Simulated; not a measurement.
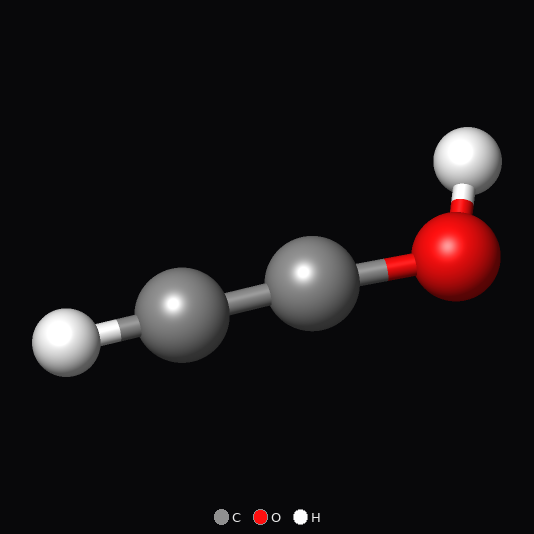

Charge +1, doublet. Geometry: the geometry of the neutral molecule. Level of theory: UHF-CCSD(T), frozen core/def2-TZVPP.

What does the calculation give?

The species is C₂H₂O⁺.
- ⟨S²⟩ of the determinant: 0.769
- T1 diagnostic: 0.025

Cost: the CCSD(T)/def2-TZVPP run behind this (5 atoms in its input) took 11 s (wall time) on 4 threads of Arm Neoverse V2. The host was shared, so the time is rough. The program was a development build.
